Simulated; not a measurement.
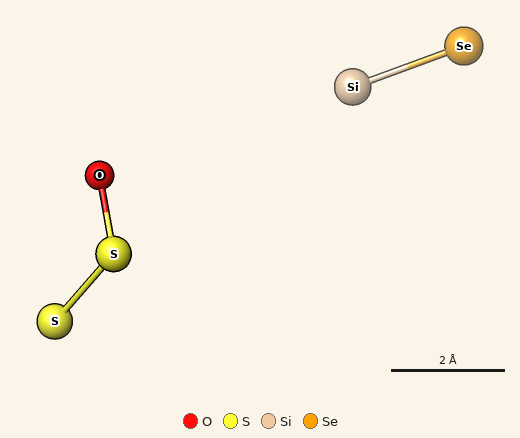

**Figure 1.** The input geometry (ball-and-stick view, seen at an oblique angle). Bond lengths as drawn: O–S 1.45 Å, Se–Si 2.12 Å and S–S 1.91 Å.

SiSeS2O: single-point calculation

- system: SiSeS2O, SMILES O=S=S.[Si][Se]
- method: MP2/aug-pcseg-1, RHF

## Input file
```yaml
crystal:
  periodic: [false, false, false]
  atoms:
    - symbol: O
      position_ang: [0.431370, 1.195520, 0.483120]
    - symbol: S
      position_ang: [0.559470, -0.210460, 0.159300]
    - symbol: S
      position_ang: [-0.990830, -0.985060, -0.642420]
    - symbol: Si
      position_ang: [3.122530, 4.045630, -4.295950]
    - symbol: Se
      position_ang: [5.099090, 4.669840, -4.761970]
basis:
  gaussian:
    orbitals: aug-pcseg-1.json
correlation:
  method: mp2
  frozen_orbitals: {O: 1, S: 5, Se: 9, Si: 5}
```

Run on 1 thread of Intel Xeon @ 2.50GHz (Skylake/Cascade Lake), 189 GiB of memory available, shared host.

Launched with:
```bash
dft run in.yaml --threads 1 --pin off --max-ram 2610MiB --events-out events.jsonl --progress --plain --runs-dir runs
```

## The program's output
```
Functional definition: HF
  name "HF"
  exchange = exact_x
  correlation = 0
1333 factors; integrals over basis functions are off by at most 7.7e-4 eV
mean field evaluation 1: about -96819.8841 eV, gradient 4.1e1 eV
mean field evaluation 2: about -96820.1408 eV, gradient 4.1e1 eV
mean field evaluation 4: about -96824.3558 eV, gradient 4.3e0 eV
mean field evaluation 8: about -96824.4464 eV, gradient 5.1e-1 eV
mean field evaluation 16: about -96824.4488 eV, gradient 3.0e-6 eV
mean field -96824.44879142 eV, -3558.2328631160 hartree, gradient 3.0e-6 eV, S^2 0.000000; 0 other end points of the search recorded, 0 dependent functions left out; unrestricted orbitals would lower it
25 core orbitals not correlated: weight in the atoms' cores, before any rotation towards them, 1.000 or more for the frozen orbitals, at most 0.000 for the correlated occupied ones
reference -96824.44879142 eV, -3558.2328631160 hartree; 19, 19 occupied and 96, 96 virtual orbitals, 1333 factors
second order -18.64799041 eV of doubles, -0.00000000 eV of singles
Total energy: -96843.09678183 eV, -3558.9181641235 hartree
```

## Summary

| quantity | value |
| --- | --- |
| outcome | converged |
| total energy | −3558.918164 hartree |
| SCF energy | −3558.232863 hartree |
| MP2 energy | −3558.918164 hartree |
| correlation energy | −0.685301 hartree |
| basis functions | 140 |
| SCF solution under orbital rotations | stable within restricted orbitals |
| wall time | 15 s |
| peak memory | 0.42 GiB |
